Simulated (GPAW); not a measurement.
## CCuFO: property calculation

CCuFO (Cu(CO)F), computed with revPBE/real-space grid, RKS, scalar-relativistic datasets (GPAW 26.7.0).

The geometry comes from this level: GFN2-xTB.

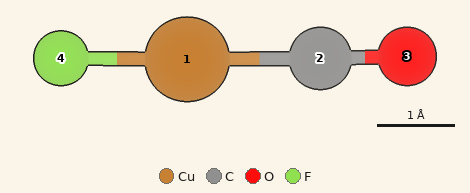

*The structure (ball-and-stick view, seen on its broad side; atoms are numbered from 1 in the order of the input). Sticks mark near contacts.*

Bond lengths as drawn: Cu–F 1.65 Å, C–Cu 1.74 Å and C–O 1.14 Å.

Input file (sp.py):
```python
import numpy as np
from ase.io import read
from ase.units import Debye
from gpaw import GPAW

# Geometry
molecule = read("ccufo.xyz")
molecule.center(vacuum=4.5)

# Ground state
calc = GPAW(mode="fd",
            maxiter=100,
            h=0.18,
            symmetry="off",
            occupations={"name": "fermi-dirac", "width": 0.01},
            xc="revPBE",
            txt="ccufo.txt")
molecule.calc = calc

energy = molecule.get_potential_energy()
print(f"Energy = {energy:.5f} eV")
forces = molecule.get_forces()
print("Forces (eV/Ang)")
for symbol, f in zip(molecule.symbols, forces):
    print(f'{symbol:2} {f[0]:9.4f} {f[1]:9.4f} {f[2]:9.4f}')
dipole = molecule.get_dipole_moment() / Debye
print(f"Dipole                  {np.linalg.norm(dipole):.3f} D")
homo, lumo = calc.get_homo_lumo()
print(f"HOMO                    {homo:.3f} eV")
print(f"LUMO = {lumo:.3f} eV")
print(f"Gap = {lumo - homo:.3f} eV")
```

File ccufo.xyz:
```
4

Cu    -0.016120     0.010630    -0.743310
C      0.001020     0.000900     1.000750
O      0.030730    -0.012530     2.135900
F     -0.015630     0.000990    -2.393340
```

Run on 1 thread of Intel Xeon @ 2.70GHz, 189 GiB of memory available, shared host.

Command:
```bash
python3 sp.py
```

Log:
```
Energy = -22.21143 eV
Forces (eV/Ang)
Cu   -0.0316    0.0076    3.1603
C     0.0009    0.0212   -0.9529
O     0.0168   -0.0087    1.4980
F    -0.1253   -0.0181   -3.6473
Dipole                  3.323 D
HOMO                    -6.848 eV
LUMO = -3.148 eV
Gap = 3.699 eV
```

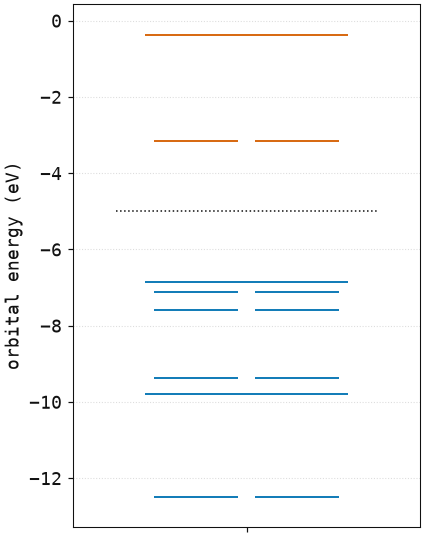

*Orbital energies near the frontier; the dotted line parts filled from empty levels, and levels within 0.02 eV of each other stand side by side.*

Highest filled −6.85 eV, lowest empty −3.15 eV, 3.70 eV apart.

Results in brief:

- outcome: converged
- energy relative to the program's reference atoms: −22.2114 eV
- largest force: 3.649 eV/Å
- HOMO: −6.85 eV
- LUMO: −3.15 eV
- dipole moment: 3.32 D
- wall time: 53 s
- peak memory: 0.64 GiB
